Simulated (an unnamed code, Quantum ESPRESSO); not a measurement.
# STM maps of 1T-ZrS2, 1 layer, part 3 of 4

Wanted: constant-height and constant-current maps of 1T-ZrS2, 1 layer.

Quantum ESPRESSO 7.5; plane-wave DFT, PBE, GBRV ultrasoft pseudopotentials; geometry and cross-check by the unnamed code with PAW datasets.

So far. Step 2 (Geometry from the unnamed code): The relaxation lowers the energy by 55 meV an atom. Step 4 (Potential by pp.x): The vacuum is flat to 0.1 meV/Å, so its level is well defined. Inside the slab the curve depends on the local part of the pseudopotentials; only the vacuum level has a meaning of its own.

### Step 6. States from -1 to 0 eV

Level of this step: Tersoff-Hamann image from the integrated local DOS; plane-wave DFT, PBE, GBRV ultrasoft pseudopotentials (Quantum ESPRESSO).

plot_num = 10 sums |ψ|² between emin and emax. In the Tersoff-Hamann picture the current is taken as proportional to this sum, best at low bias; filled states show at negative sample bias.

ildos0.in

```
&inputpp
  prefix = 'nscf'
  outdir = './out'
  filplot = 'ildos0.dat'
  plot_num = 10
  emin = -2.8278
  emax = -1.8278
/
```

On the command line:

```console
$ OMP_NUM_THREADS=1 mpirun -n 2 pp.x -in ildos0.in > ildos0.out
```

Numbers of over 12 decimals in the logs are rounded to 6 here.

Log:

```text
[banner, memory and clock lines left out]
Program POST-PROC v.7.5 starts

          URL

     ./out/nscf.save/

     IMPORTANT: XC functional enforced from input :
     Exchange-correlation= PBE
                           (   1   4   3   4   0   0   0)
     Any further DFT definition will be discarded
     Please, verify this is what you really want

     negative rho (up, down):  6.263E-02 0.000E+00

     Calling punch_plot, plot_num =  10
     Writing data to file  ildos0.dat
     Message from routine chdens:
     namelist plot not found or invalid, exiting
```

This step gave:

* corrugation, -1 to 0 eV, current set at 2.5 Å: 0.7232 Å
* corrugation, -1 to 0 eV, current set at 3.5 Å: 0.2859 Å
* decay constant κ of the states from -1 to 0 eV (the density falls as exp(−2κz)): 1.350 Å⁻¹

Window -1 to 0 eV. Table of planar mean of the window's density by height over the top atom:

| height over the top atom (Å) | planar mean of the window's density (e/Å³) |
| --- | --- |
| 1.50 | 0.00161 |
| 1.70 | 9.5e-4 |
| 1.90 | 5.6e-4 |
| 2.10 | 3.3e-4 |
| 2.30 | 1.9e-4 |
| 2.50 | 1.1e-4 |
| 2.70 | 6.7e-5 |
| 2.90 | 3.9e-5 |
| 3.10 | 2.3e-5 |
| 3.30 | 1.3e-5 |
| 3.50 | 7.7e-6 |
| 3.70 | 4.5e-6 |
| 3.90 | 2.6e-6 |
| 4.10 | 1.5e-6 |
| 4.30 | 8.7e-7 |
| 4.50 | 5.0e-7 |
| 4.70 | 2.9e-7 |
| 4.90 | 1.7e-7 |

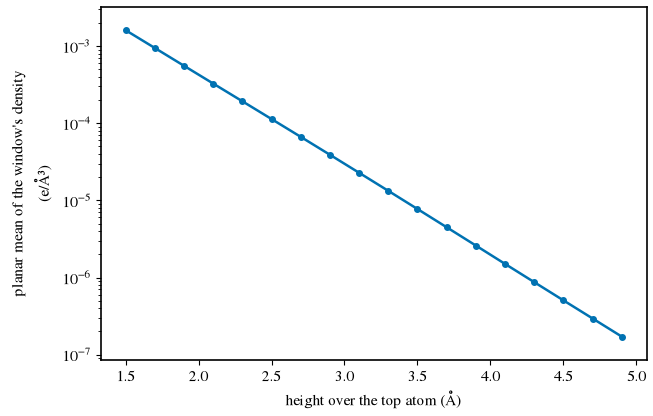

Planar mean of the window's density, plotted against height over the top atom.

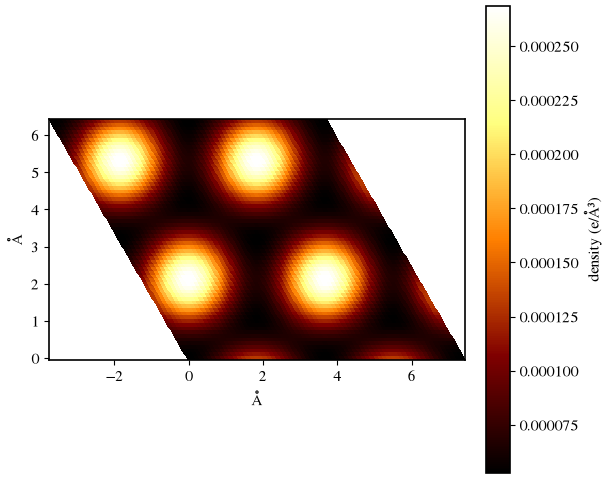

Density over a1 and a2. Window -1 to 0 eV about the Fermi level; constant height, 2.5 Å over the top atom. The cell is repeated, with its origin at the lower left corner.

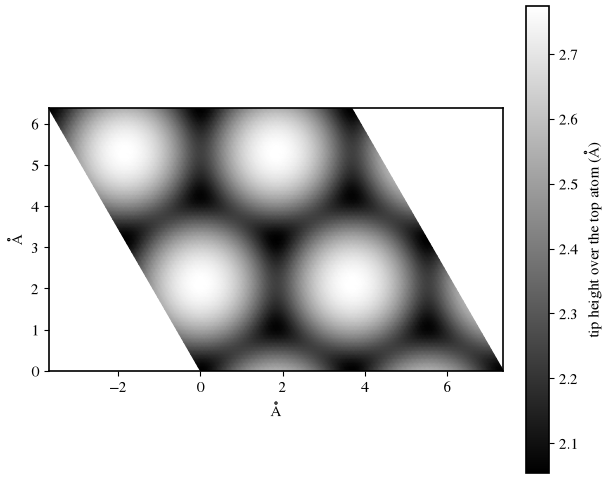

Tip height over the top atom over a1 and a2. Window -1 to 0 eV about the Fermi level; constant current, set by the mean density at 2.5 Å. The cell is repeated, with its origin at the lower left corner.

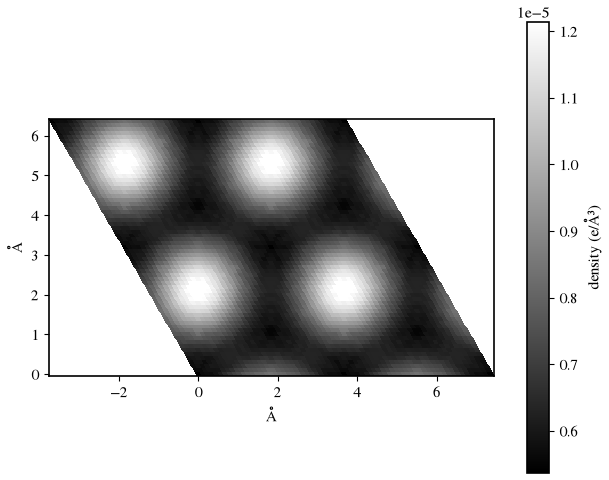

Density over a1 and a2. Window -1 to 0 eV about the Fermi level; constant height, 3.5 Å over the top atom. The cell is repeated, with its origin at the lower left corner.

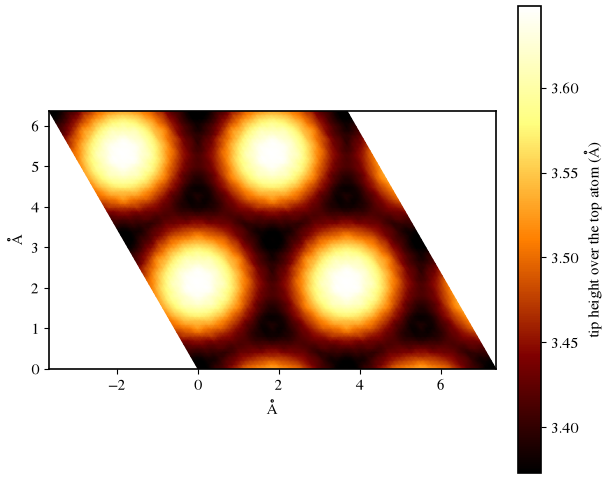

Tip height over the top atom over a1 and a2. Window -1 to 0 eV about the Fermi level; constant current, set by the mean density at 3.5 Å. The cell is repeated, with its origin at the lower left corner.

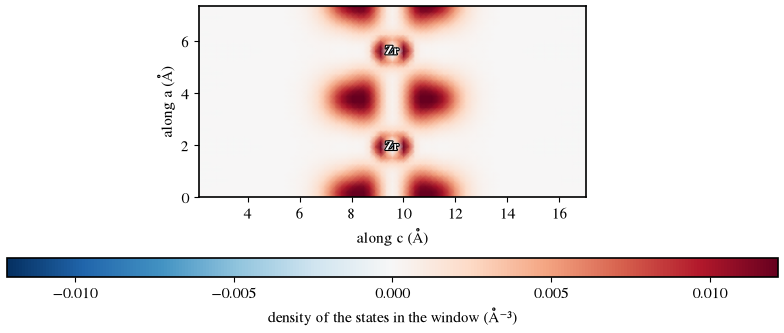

Density of the states in the window in the ca plane at fractional y = 0.000, with atoms of Zr within 0.2 Å of it. The map starts off the cell's origin, so that atoms lie inside it. The far vacuum is left out of the map.

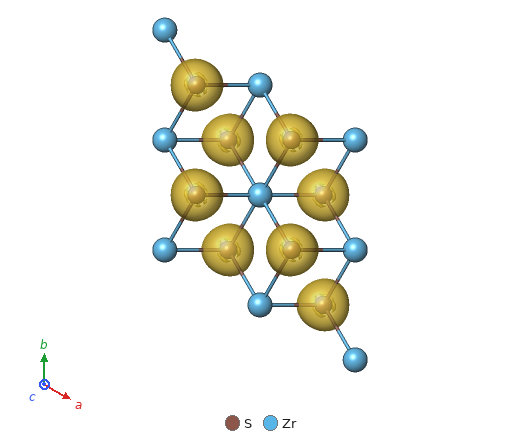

Surface of density of the states in the window = 0.023 Å⁻³, which holds about 50 % of the integral of its size. 2×2×1 cells are drawn.

Shared out to the nearest atoms, the density of the states in the window (by size) has 94 % on S; its largest share on one atom is 47 % (S3), and it takes 2 of the 3 atoms to pass 80 %.

### Step 7. States from 0 to 1 eV

ildos1.in

```
&inputpp
  prefix = 'nscf'
  outdir = './out'
  filplot = 'ildos1.dat'
  plot_num = 10
  emin = -1.8278
  emax = -0.8278
/
```

On the command line:

```console
$ OMP_NUM_THREADS=1 mpirun -n 2 pp.x -in ildos1.in > ildos1.out
```

Numbers from this step:

```
corrugation, 0 to 1 eV, current set at 2.5 Å                                   : 0.7609 Å
corrugation, 0 to 1 eV, current set at 3.5 Å                                   : 0.7159 Å
decay constant κ of the states from 0 to 1 eV (the density falls as exp(−2κz)) : 1.359 Å⁻¹
```

Window 0 to 1 eV. Planar mean of the window's density against height over the top atom:

| height over the top atom (Å) | planar mean of the window's density (e/Å³) |
| --- | --- |
| 1.50 | 7.4e-4 |
| 1.70 | 4.3e-4 |
| 1.90 | 2.5e-4 |
| 2.10 | 1.5e-4 |
| 2.30 | 8.6e-5 |
| 2.50 | 5.0e-5 |
| 2.70 | 2.9e-5 |
| 2.90 | 1.7e-5 |
| 3.10 | 9.8e-6 |
| 3.30 | 5.7e-6 |
| 3.50 | 3.3e-6 |
| 3.70 | 1.9e-6 |
| 3.90 | 1.1e-6 |
| 4.10 | 6.7e-7 |
| 4.30 | 3.7e-7 |
| 4.50 | 1.9e-7 |
| 4.70 | 9.7e-8 |
| 4.90 | 6.7e-8 |

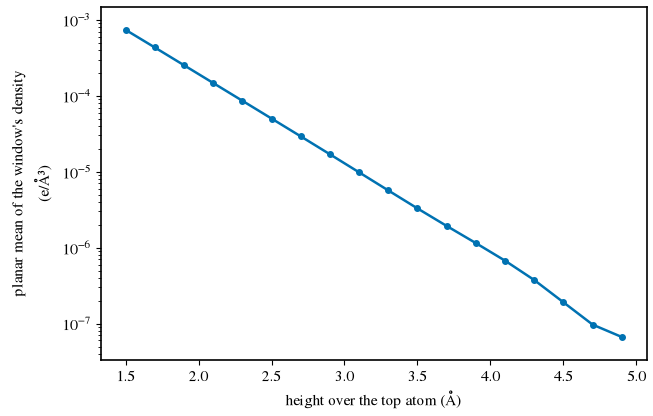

Planar mean of the window's density, plotted against height over the top atom.

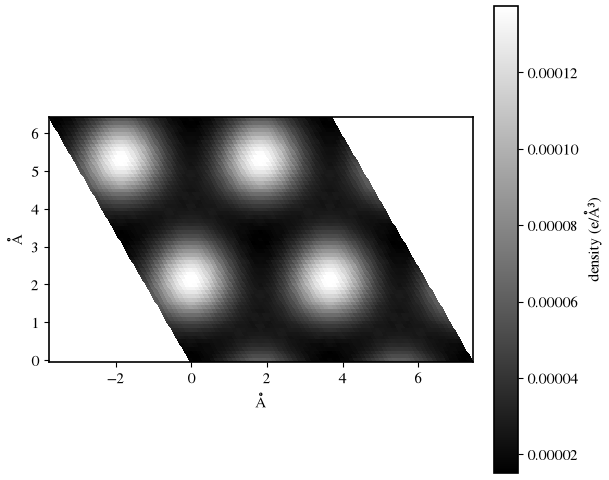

Density over a1 and a2. Window 0 to 1 eV about the Fermi level; constant height, 2.5 Å over the top atom. The cell is repeated, with its origin at the lower left corner.

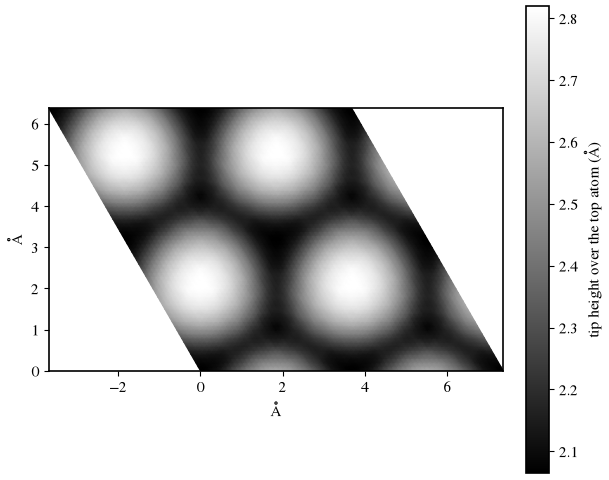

Tip height over the top atom over a1 and a2. Window 0 to 1 eV about the Fermi level; constant current, set by the mean density at 2.5 Å. The cell is repeated, with its origin at the lower left corner.

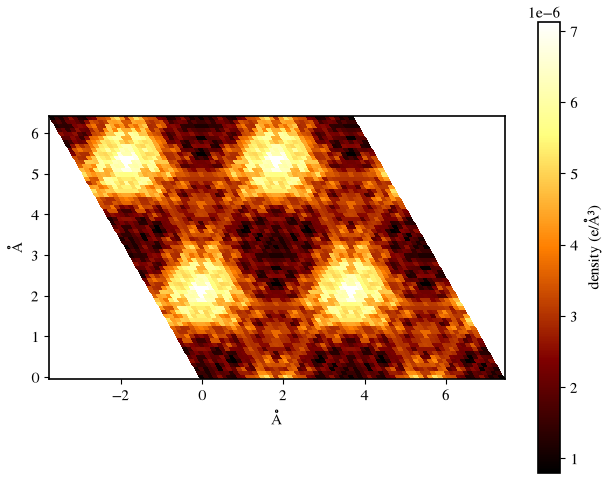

Density over a1 and a2. Window 0 to 1 eV about the Fermi level; constant height, 3.5 Å over the top atom. The cell is repeated, with its origin at the lower left corner.

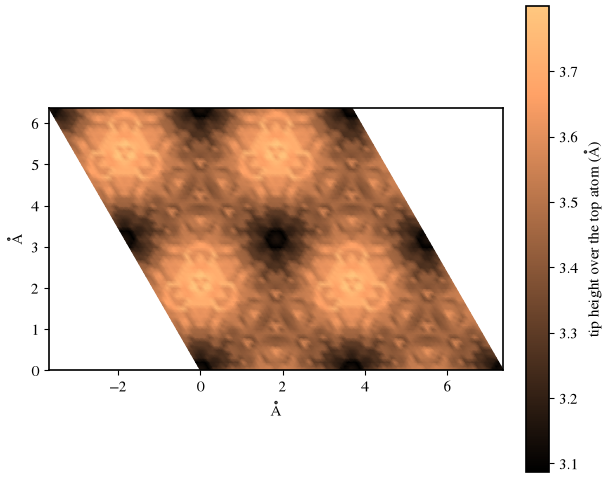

Tip height over the top atom over a1 and a2. Window 0 to 1 eV about the Fermi level; constant current, set by the mean density at 3.5 Å. The cell is repeated, with its origin at the lower left corner.

### Step 8. Image for the window -0.3 to 0 eV

ildos2.in

```
&inputpp
  prefix = 'nscf'
  outdir = './out'
  filplot = 'ildos2.dat'
  plot_num = 10
  emin = -2.1278
  emax = -1.8278
/
```

On the command line:

```console
$ OMP_NUM_THREADS=1 mpirun -n 2 pp.x -in ildos2.in > ildos2.out
```

Window -0.3 to 0 eV. The planar mean of the window's density stays at 0 e/Å³ for height over the top atom from 1.5 to 4.9 Å.

The density is 0 e/Å³ all over the map of a1 and a2.

### Step 9. Image for the window 0 to 2.2 eV

ildos3.in

```
&inputpp
  prefix = 'nscf'
  outdir = './out'
  filplot = 'ildos3.dat'
  plot_num = 10
  emin = -1.8278
  emax = 0.3722
/
```

On the command line:

```console
$ OMP_NUM_THREADS=1 mpirun -n 2 pp.x -in ildos3.in > ildos3.out
```

This step gave:

- corrugation, 0 to 2.2 eV, current set at 2.5 Å: 0.7121 Å
- corrugation, 0 to 2.2 eV, current set at 3.5 Å: 0.5431 Å
- decay constant κ of the states from 0 to 2.2 eV (the density falls as exp(−2κz)): 1.180 Å⁻¹

Window 0 to 2.2 eV. The planar mean of the window's density by height over the top atom:

| height over the top atom (Å) | planar mean of the window's density (e/Å³) |
| --- | --- |
| 1.50 | 0.00290 |
| 1.70 | 0.00177 |
| 1.90 | 0.00108 |
| 2.10 | 6.6e-4 |
| 2.30 | 4.1e-4 |
| 2.50 | 2.5e-4 |
| 2.70 | 1.6e-4 |
| 2.90 | 9.8e-5 |
| 3.10 | 6.1e-5 |
| 3.30 | 3.8e-5 |
| 3.50 | 2.4e-5 |
| 3.70 | 1.5e-5 |
| 3.90 | 9.5e-6 |
| 4.10 | 6.0e-6 |
| 4.30 | 3.7e-6 |
| 4.50 | 2.2e-6 |
| 4.70 | 1.3e-6 |
| 4.90 | 9.1e-7 |

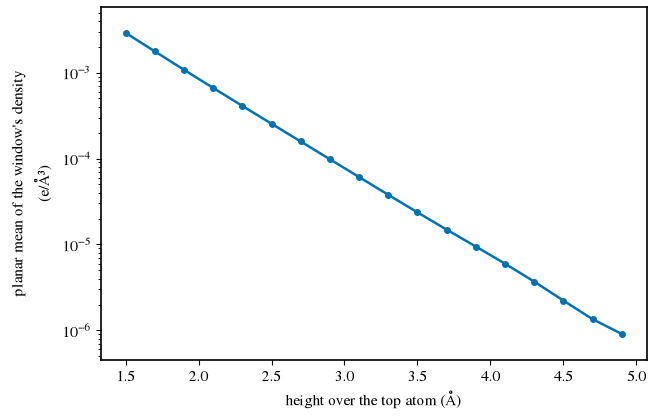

Planar mean of the window's density against height over the top atom.

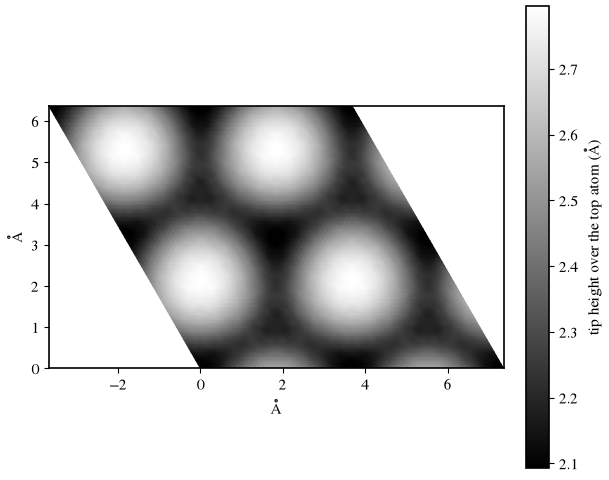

Tip height over the top atom over a1 and a2. Window 0 to 2.2 eV about the Fermi level; constant current, set by the mean density at 2.5 Å. The cell is repeated, with its origin at the lower left corner.

### Step 10. Cross-check with the unnamed code

A second code with its own PAW datasets, on the same atoms.

Level of this step: plane-wave DFT, PBE, unnamed-code PAW (unnamed code).

input.yaml

```yaml
crystal:
  lattice:
    - [3.68, 0.0, 0.0]
    - [-1.84, 3.1869734859, 0.0]
    - [0.0, 0.0, 19.1508041302]
  atoms:
    - { symbol: S, position: [0.6666666667, 0.3333333333, 0.4242448071] }
    - { symbol: Zr, position: [0.0, 0.0, 0.5] }
    - { symbol: S, position: [0.3333333333, 0.6666666667, 0.5757551929] }
kpoints:
  mp_grid: { grid: [18, 18, 1] }
hamiltonian:
  xc: pbe
scf:
  occupations: { method: fermi_dirac, width: 0.05 }
  convergence: { dr2_threshold: 1.0e-08 }
output:
  band_densities:
    - { e_range: [-1.0, 0.0] }
    - { e_range: [0.0, 1.0] }
    - { e_range: [-0.3, 0.0] }
    - { e_range: [0.0, 2.2] }
  write_potential: true
  write_density: true
  volumetric_format: npy
```

On the command line:

```console
$ dft run input.yaml --threads 2 --pin off --max-ram 4096MiB --backend cpu --events-out ev --progress --plain --runs-dir out
```

Log:

```text
[...]
Crystal: 3 atoms, lattice volume = 224.602 Å³
Basis set: ecut = 420 eV, 4409 PW (Γ)
Bands: 16, of which v1, the nominal top of the filled ones, is band 12 counted from 1 (11 counted from 0)
Symmetry: 12 space group operations
[...]
k-points: 37 of 324
[...]
SCF iter   1: F=—  HF=-5992.643294 eV  |F-HF|=—  |Δ(HF+E_count)|=         —  Δρ=8.91e-4  dr2=2.50e-3  ethr=1.77e-3  ⟨swp⟩=7.3  Hψ=3746  notcnv=0
[...]
SCF iter   7: F=-5992.645479 eV  HF=-5992.645479 eV  |F-HF|=2.50e-9  |Δ(HF+E_count)|=   9.26e-7  Δρ=1.44e-6  dr2=6.52e-9  ethr=4.17e-11  ⟨swp⟩=3.8  Hψ=2318  notcnv=0
SCF 1 converged in 7 iterations: F = -5992.645479 eV  dr2 = 6.52e-9
[...]
NSCF: frozen V_eff on 15 k-points
WARN: The output density's exchange-correlation potential varies sharply where the density is thin. Do not read a vacuum level from v_tot or v_xc, or from such a field of the output density. On a cell that repeats whose density bears no net charge and no dipole along the vacuum's axis use v_es (v_loc + v_h of the components); under efield.dipole_correction with no amplitude use v_es + v_field, which holds any externa [...]
SCF converged after 7 iterations
Free energy (F): -5992.645479 eV
[...]
Internal energy: -5992.645479 eV  (E = F + TS)
E sigma→0 (E₀):  -5992.645479 eV
Entropy (-TS):   -0.000000 eV (-0.000 meV/atom)
Fermi energy:    -1.838607 eV
[...]
--- Band table (eV; the first three rows and the last of 37) ---
  k-point 0: bands = [... 8 lower, -4.9983, -3.2005, -2.4007, -2.4007, -0.7102, -0.7102, 0.2235, 2.8230]
  k-point 1: bands = [... 8 lower, -4.9789, -3.1210, -2.6224, -2.4972, -0.6646, -0.5936, 0.2665, 2.6289]
  k-point 2: bands = [... 8 lower, -4.9251, -3.1487, -2.9398, -2.7174, -0.6346, -0.3168, 0.3931, 2.3050]
  k-point 36: bands = [... 8 lower, -5.4474, -4.1669, -4.1669, -3.9217, -0.0052, 0.7665, 0.7665, 2.9024]
--- Band densities, each state counted as filled ---
  window                                       electrons  max residual (eV)  cut levels
  e_range: [-1, 0]                              0.567901             2.0e-5           0
  e_range: [0, 1]                               0.500000             4.5e-4           0
  e_range: [-0.3, 0]                            0.000000                  -           0
  e_range: [0, 2.2]                             2.827160             4.5e-4           0
```

The job ended after 10 s (2 threads; peak memory 0.52 GiB).

This step gave:

- free energy: -5992.6455 eV
- Fermi energy: -1.839 eV
- corrugation, -1 to 0 eV, current set at 2.5 Å: 0.7222 Å
- corrugation, -1 to 0 eV, current set at 3.5 Å: 0.2818 Å
- decay constant κ of the states from -1 to 0 eV (the density falls as exp(−2κz)): 1.370 Å⁻¹
- apparent barrier height (κ/0.512)², -1 to 0 eV: 7.155 eV
- corrugation, 0 to 1 eV, current set at 2.5 Å: 0.7589 Å
- corrugation, 0 to 1 eV, current set at 3.5 Å: 0.5953 Å
- decay constant κ of the states from 0 to 1 eV (the density falls as exp(−2κz)): 1.365 Å⁻¹
- apparent barrier height (κ/0.512)², 0 to 1 eV: 7.098 eV
- corrugation, 0 to 2.2 eV, current set at 2.5 Å: 0.7199 Å
- corrugation, 0 to 2.2 eV, current set at 3.5 Å: 0.3578 Å
- decay constant κ of the states from 0 to 2.2 eV (the density falls as exp(−2κz)): 1.136 Å⁻¹
- apparent barrier height (κ/0.512)², 0 to 2.2 eV: 4.921 eV

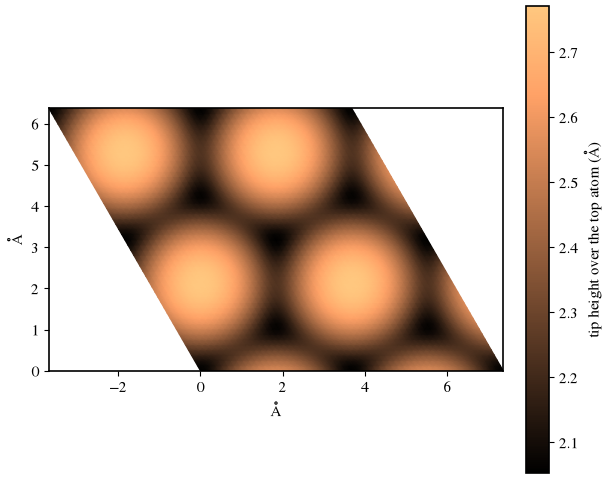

Tip height over the top atom over a1 and a2. Window -1 to 0 eV about the Fermi level; constant current, set by the mean density at 2.5 Å. The cell is repeated, with its origin at the lower left corner.

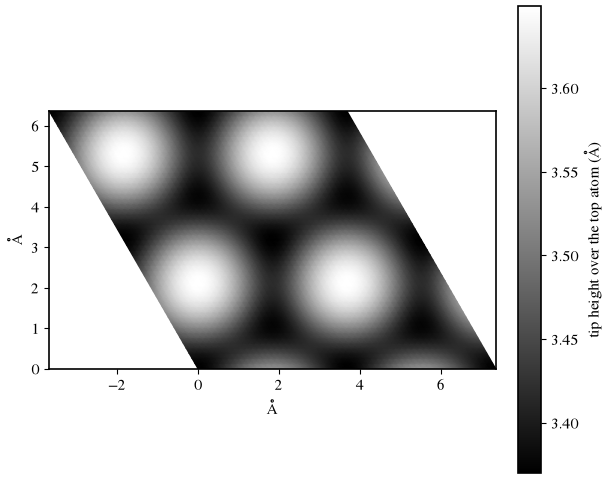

Tip height over the top atom over a1 and a2. Window -1 to 0 eV about the Fermi level; constant current, set by the mean density at 3.5 Å. The cell is repeated, with its origin at the lower left corner.

[end of part 3 of 4]

[Logs are printed without paths, hosts, clocks, repeated set-up lines and the standing remarks that a program may print on its own settings, such as how far it seeks lower states.]

[Hosts, paths, dates, database ids (printed as entryN), source tags and the programs' standing remarks are cut or masked in the printed files.]

[Maps of the electrostatic potential energy from the unnamed code leave out the sawtooth potential of an applied field or a dipole correction, so their vacuum need not be flat; planar profiles and work functions include it.]
